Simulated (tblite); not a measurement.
## C$_{2}$H$_{9}$NSi: frequency calculation

C$_{2}$H$_{9}$NSi (ac1l3baj), computed with GFN2-xTB harmonic vibrations, gas phase (tblite 0.8.0).

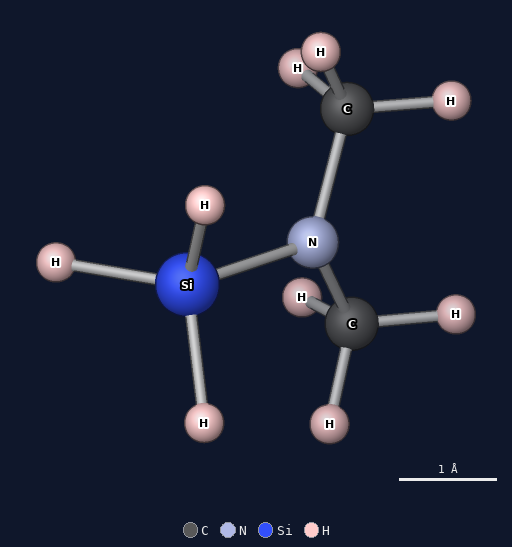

The structure as given in the input (ball-and-stick view, seen at a tilt).

**The input**
```
{"job": {"kind": "ir", "xc": "GFN2-xTB", "basis": "xTB"}, "charge": 0, "multiplicity": 1}
C     -0.270665     1.430105     0.211551
N     -0.014642     0.015415     0.300660
C     -1.229331    -0.758299     0.277127
Si     1.484058    -0.663783    -0.197716
H     -0.748568     1.701444    -0.738784
H     -0.936267     1.738568     1.023986
H      0.663433     1.979681     0.295759
H     -1.778366    -0.630334    -0.664917
H     -0.996019    -1.812707     0.400580
H     -1.885434    -0.445221     1.095186
H      1.536915    -1.979705     0.437977
H      1.662182    -0.833580    -1.651862
H      2.503926     0.259388     0.296405
```

The first line tells a small driver script what to run in tblite; the rest is the geometry in Å.

Machine: 1 CPU thread, shared host.

Launch command:
```bash
OMP_NUM_THREADS=1 python <driver script> task.json out
```

**Output**
```
mode    cm-1     km/mol
  1     119.5      0.42
  2     161.7      3.23
  3     206.7      0.02
  4     269.5      6.63
  5     304.9      0.02
  6     388.3      0.62
  7     562.8     78.12
  8     612.4     86.40
  9     694.2     13.71
 10     748.0    203.54
 11     817.3    177.54
 12     828.8    418.58
 13    1042.4     90.72
 14    1058.0      0.29
 15    1090.2      0.67
 16    1127.7      2.74
 17    1209.6     50.38
 18    1308.6     73.33
 19    1419.0      0.66
 20    1429.7      0.19
 21    1481.7      0.94
 22    1489.9      4.68
 23    1503.4      7.88
 24    1513.3      1.89
 25    2148.0    392.13
 26    2257.5    190.64
 27    2266.5    395.63
 28    2881.5     11.16
 29    2882.7    138.96
 30    2939.8     16.10
 31    2944.6    107.37
 32    3033.1     38.22
 33    3034.1     29.08
ZPE 273.800  H(298)-E 294.020  G(298)-E 196.542 kJ/mol  S 326.94 J/(mol K)
```

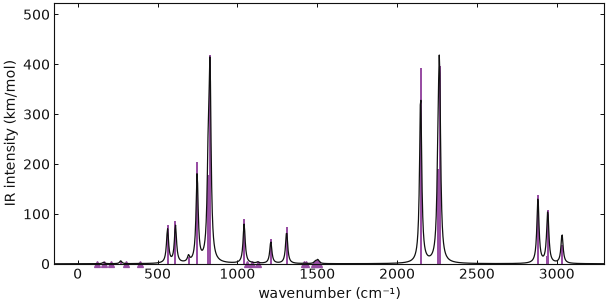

Harmonic infrared spectrum, unscaled: sticks (degenerate modes added up, dark ones marked on the axis) with a Lorentzian envelope of 16 cm⁻¹ full width, scaled to the tallest stick. 33 modes from 120 to 3034 cm⁻¹, none imaginary. The strongest line is at 829 cm⁻¹ (419 km/mol).

**Summary**

| quantity | value |
| --- | --- |
| outcome | converged |
| total energy | −368.4682 eV |
| zero-point energy | 65.4400 kcal/mol |
| peak memory | 0.19 GiB |

Cost: the GFN2-xTB harmonic vibrations run behind this (13 atoms in its input) took 0.28 s on one thread of Arm Neoverse V1. The machine was shared with other jobs, which can slow a run.
